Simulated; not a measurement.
Frequency calculation of GaBH$_{3}$ClO

System: GaBH$_{3}$ClO, SMILES O[B](Cl)[GaH2].
Method: HF/3-21G, RHF.

The geometry was optimised with HF/3-21G. Figures and captions count atoms from 1; the log counts them from 0 in places.

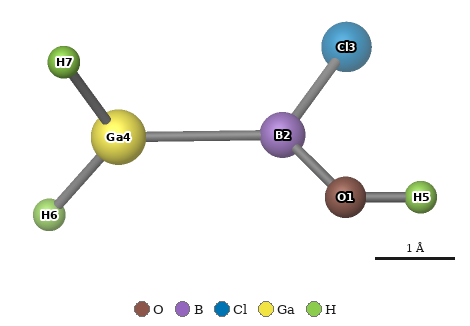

Fig. 1: The structure as given in the input (ball-and-stick view, seen at a tilt; atoms are numbered from 1 in the order of the input). Sticks mark near contacts. Bond lengths as drawn: B–Cl 1.87 Å, B–Ga 2.11 Å, B–O 1.36 Å, Ga–H 1.58 Å and H–O 0.97 Å.

The input:
```yaml
crystal:
  periodic: [false, false, false]
  atoms:
    - {symbol: O, position_ang: [-0.821580, -1.217950, 0.897467]}
    - {symbol: B, position_ang: [0.006423, -0.663587, -0.025308]}
    - {symbol: Cl, position_ang: [0.956500, -1.829389, -1.133137]}
    - {symbol: Ga, position_ang: [0.213527, 1.433025, -0.202934]}
    - {symbol: H, position_ang: [-0.927741, -2.175016, 0.991660]}
    - {symbol: H, position_ang: [-0.736927, 2.251019, -1.167300]}
    - {symbol: H, position_ang: [1.309599, 2.201998, 0.639552]}
basis:
  gaussian: {orbitals: 3-21G.json}
hamiltonian: {xc: hf}
phonons: {temperatures: {t_min: 298.15, t_max: 298.15, t_step: 1}}
```

Run as:
```bash
dft run job.yaml --threads 1 --pin off --max-ram 3480MiB --events-out events.jsonl --progress --plain --runs-dir runs
```

Output:
```
Functional definition: HF
  name "HF"
  exchange = exact_x
  correlation = 0
666 factors; integrals over basis functions are off by at most 1.2e-4 eV
mean field evaluation 1: about -67263.2320 eV, gradient 2.7e1 eV
mean field evaluation 2: about -67263.3293 eV, gradient 2.7e1 eV
mean field evaluation 4: about -67265.2656 eV, gradient 2.5e0 eV
mean field evaluation 8: about -67265.2996 eV, gradient 2.3e-4 eV
mean field -67265.29960280 eV, -2471.9541663454 hartree, gradient 2.8e-5 eV, S^2 0.000000; 0 other end points of the search recorded, 0 dependent functions left out
the calculation of the forces begins
reference -67265.29960280 eV, -2471.9541663454 hartree; 32, 32 occupied and 28, 28 virtual orbitals, 666 factors
these checks for a lower state are left out or cut short: stability, starts, cluster_reference, orbital_swaps, neighbouring_geometries, increment
666 factors; integrals over basis functions are off by at most 1.2e-4 eV
mean field evaluation 16: about -67265.2995 eV, gradient 6.8e-3 eV
mean field -67265.29953278 eV, -2471.9541637719 hartree, gradient 1.5e-6 eV, S^2 0.000000; 0 other end points of the search recorded, 0 dependent functions left out
[... from here on the field's lines of each further geometry are left out, up to the last ...]
the calculation of the forces begins
reference -67265.29958918 eV, -2471.9541658447 hartree; 32, 32 occupied and 28, 28 virtual orbitals, 666 factors
these checks for a lower state are left out or cut short: stability, starts, cluster_reference, orbital_swaps, neighbouring_geometries, increment
666 factors; integrals over basis functions are off by at most 1.2e-4 eV
mean field evaluation 384: about -67265.2996 eV, gradient 6.9e-4 eV
mean field -67265.29958913 eV, -2471.9541658428 hartree, gradient 1.5e-6 eV, S^2 0.000000; 0 other end points of the search recorded, 0 dependent functions left out
the calculation of the forces begins
reference -67265.29958913 eV, -2471.9541658428 hartree; 32, 32 occupied and 28, 28 virtual orbitals, 666 factors
Total energy: -67265.29960280 eV, -2471.9541663454 hartree
Atom 0 at    -0.821580    -1.217950     0.897467 Å, force    -0.000186     0.000238     0.000188 eV/Å
Atom 1 at     0.006423    -0.663587    -0.025308 Å, force     0.000195    -0.000390    -0.000245 eV/Å
Atom 2 at     0.956500    -1.829389    -1.133137 Å, force    -0.000161     0.000247     0.000201 eV/Å
Atom 3 at     0.213527     1.433025    -0.202934 Å, force     0.000046     0.000038    -0.000066 eV/Å
Atom 4 at    -0.927741    -2.175016     0.991660 Å, force     0.000114    -0.000173    -0.000094 eV/Å
Atom 5 at    -0.736927     2.251019    -1.167300 Å, force    -0.000005     0.000036     0.000007 eV/Å
Atom 6 at     1.309599     2.201998     0.639552 Å, force    -0.000003     0.000004     0.000010 eV/Å
Dipole moment:    -0.269989    -0.056938     0.304265 e Å
Vibrations: 121.25 145.00 242.84 288.64 409.24 565.36 603.34 675.92 728.69 840.80 1106.60 1456.51 1894.57 1906.44 3873.40 cm⁻¹, zero-point energy 0.921116 eV
```

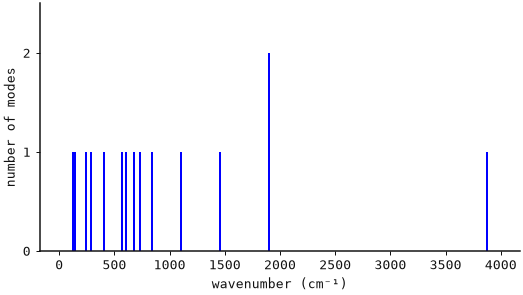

Fig. 2: Harmonic vibrational wavenumbers from the force constants; neighbouring modes closer than 17 cm⁻¹ are counted in one stick. 15 modes from 121 to 3873 cm⁻¹, none imaginary.

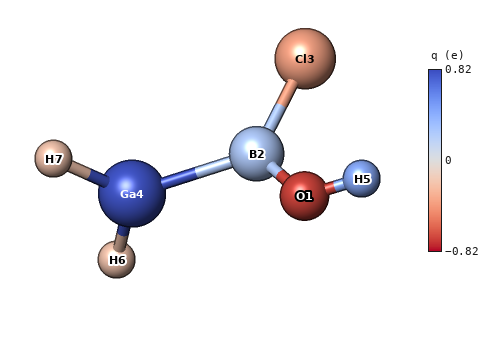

Fig. 3: Mulliken charges, as the colour of each atom (ball-and-stick view, seen at a tilt; atoms are numbered from 1 in the order of the input; Mulliken charges depend strongly on the basis). By element: O −0.70, B +0.24, Cl −0.37, Ga +0.79 and H −0.20 to +0.43 e.

Key numbers:

| quantity | value |
| --- | --- |
| outcome | converged |
| total energy | −2471.954166 hartree |
| basis functions | 60 |
| largest force | 0.001 eV/Å |
| zero-point energy | 0.033850 hartree |
| dipole moment | 1.97 D |
| wavenumbers, lowest and highest | 121 and 3873 cm⁻¹ |
| hardware | 1 thread of Arm Neoverse V2, 24 GiB of memory available, shared host |
| wall time | 29 s |
| peak memory | 0.11 GiB |
